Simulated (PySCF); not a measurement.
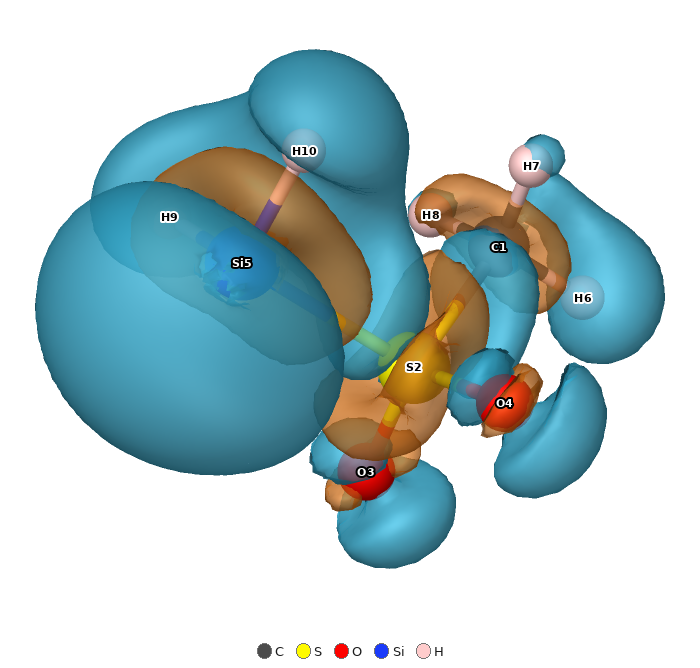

Figure 1: CH₅O₂SSi, doublet, SMILES `CS(=O)(=O)[SiH2]`. Fukui function f⁺ = ρ(N+1) − ρ(N) at fixed geometry, surfaces at ±0.01 e/Å³ (light blue positive, orange negative).

Computed with PySCF, BLYP/6-31+G*, geometry: GFN2-xTB. No frequency check shows the geometry to be a minimum. GFN2-xTB bond lengths at metals and heavier atoms can be off by up to 0.1 Å and shapes distorted, which carries into these values. GFN2-xTB doesn't know the spin state, so this open-shell geometry is rough.

Question: Which atoms respond most to the addition of an electron?

Answer: f⁺ (Hirshfeld-condensed) is largest on Si5 (0.55); the vertical electron affinity is 2.23 eV (to the singlet anion, which needn't be its lowest state; the anion's highest orbital has positive energy, so this value and f⁺ depend on the basis). Condensed values hint at sites of nucleophilic attack but needn't mark the atom that reacts. Orbital relaxation makes it negative in places (0.16 e in all).

```
atom     f⁺  charge
  C1  +0.05   −0.08
  S2  +0.05   +0.39
  O3  +0.06   −0.33
  O4  +0.06   −0.33
 Si5  +0.55   +0.29
  H6  +0.05   +0.07
  H7  +0.02   +0.05
  H8  +0.02   +0.05
  H9  +0.07   −0.06
 H10  +0.07   −0.06
```

The PySCF run behind this (10 atoms in its input) needed 73 s on one thread of Arm Neoverse V1. The host was shared with other jobs, which can slow a run.
